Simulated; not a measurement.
# A thicker film of BaCeO3 (001), CeO2 faces from two thinner ones

In a field along its normal an insulating film takes a dipole p. Written as a length, p/(ε₀AE), it should grow by 1 − 1/ε for each ångström added.

How it was computed: unnamed code, plane waves with PAW datasets (the program's set soft_2), PBEsol; perovskite films relaxed at a bulk in-plane lattice constant near the measured one, then held in weak fields of both signs with a dipole correction (A is the cell's area, E the outer field).

```tsv
run	distance between the outer atoms (Å)	p/(ε₀AE) (Å)
2 units	8.627	9.250
3 units	13.027	12.837
5 units	21.823	?
```

Q: Estimate the withheld value from the rows shown.

Two rows fix a line: slope = (12.837 − 9.250) / (13.027 − 8.627) = 0.8152, intercept 2.2173. That slope means ε = 1/(1 − 0.8152) = 5.41. At 21.823 it gives 0.8152 × 21.823 + 2.2173 = 20.007 Å, beyond the rows fitted. Rounding of the rows alone allows about ±0.005 Å there; two rows can't show whether the line holds.

The run itself gives 20.005 Å: a miss of −0.002 Å, or 0.0 % of the value. The length is met to within 1 %, though ε is more sensitive than the length: the two thickest films give ε = 5.40.

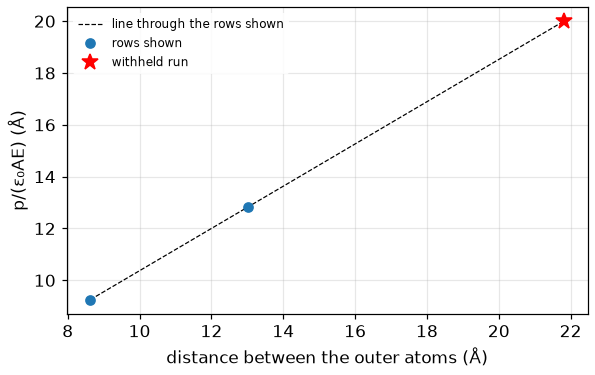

The fit and the withheld run.

Caveats: This is the electronic response alone. A unit is one step of the cut along the normal (a plane, a pair of planes or a cell), and the layers relax along it, away from their bulk spacing where the functional's lattice constant differs from the one held.

Wall times in the study that this comes from, which may hold more runs than are used here (PBEsol, k-mesh 6×6×1, cutoff 420 eV), all on 4 threads of Arm Neoverse V1, shared host:

| run | formula | atoms | runs | wall time |
| --- | --- | --- | --- | --- |
| relaxation of atoms | Ba2Ce3O8 | 13 | 3 | 77 s to 2.3 min each |
| SCF | Ba2Ce3O8 | 13 | 2 | 27 s each |
| relaxation of atoms | Ba3Ce4O11 | 18 | 1 | 3.9 min |
| SCF | Ba3Ce4O11 | 18 | 2 | 53 s each |
| relaxation of atoms and DOS | Ba5Ce6O17 | 28 | 1 | 11 min |
| SCF | Ba5Ce6O17 | 28 | 2 | 2.1 min each |
| relaxation of atoms | Ba5Ce6O17 | 28 | 2 | 8.4 min each |

[Logs are printed without paths, hosts, clocks, repeated set-up lines and the standing remarks that a program may print on its own settings, such as how far it seeks lower states.]
